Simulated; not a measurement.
```yaml
crystal:
  lattice:
    - [3.75365, 0.00000, 0.00000]
    - [-1.87682, 3.25076, 0.00000]
    - [0.00000, 0.00000, 9.17036]
  atoms:
    - { symbol: Sc, position: [0.00000, 0.00000, 0.00000] }
    - { symbol: Al, position: [0.33333, 0.66667, 0.66456] }
    - { symbol: Al, position: [0.66667, 0.33333, 0.33544] }
    - { symbol: As, position: [0.33333, 0.66667, 0.17903] }
    - { symbol: As, position: [0.66667, 0.33333, 0.82097] }
    - { symbol: As, position: [0.00000, 0.00000, 0.50000] }
```

Space group P-3m1; a cell that goes back to a database of computed crystals (as listed there, or changed since), not necessarily the ambient phase; started from the CaSm2S3-164 prototype, which need not be the ambient phase.

Theory: DFT, PBEsol, plane waves, PAW.

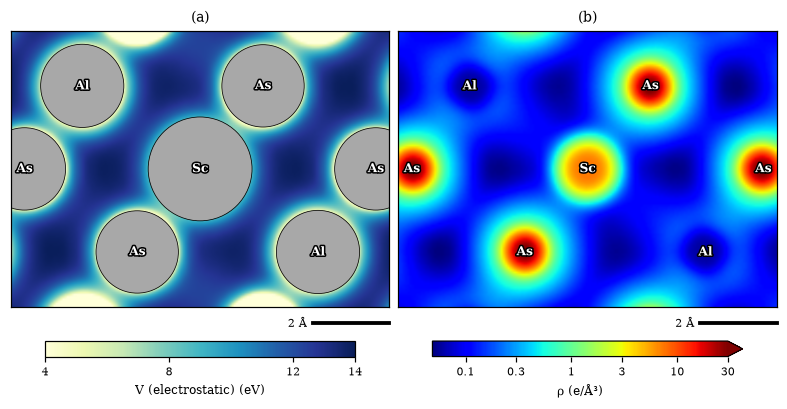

ScAl2As3. (a) electrostatic potential energy of an electron; (b) valence electron density on the (110) plane of the conventional cell. Grey discs cover the atomic cores in the potential map.

**What do the fields say about this system?**

The plane passes through Sc, Al and As nuclei. Sc–As (2.72 Å): ρ at the midpoint is about 0.29 e/Å³. Al–As (2.64 Å): ρ at the midpoint is about 0.33 e/Å³. Between the atoms the lowest density in this plane is 0.05 e/Å³. Outside the cores the potential energy rises away from the atoms and is highest about 2.2 Å from the nearest atoms; its zero is arbitrary.

The PBEsol relaxation behind this (6 atoms in its input) took 13 s of wall time on 2 threads of Arm Neoverse V1, with a peak memory of 0.44 GiB. Command: `dft run input.yaml --threads 2 --pin off --max-ram 2211MiB --backend cpu --events-out ev --progress --plain --runs-dir out`. The host was shared, and the program was a development build.
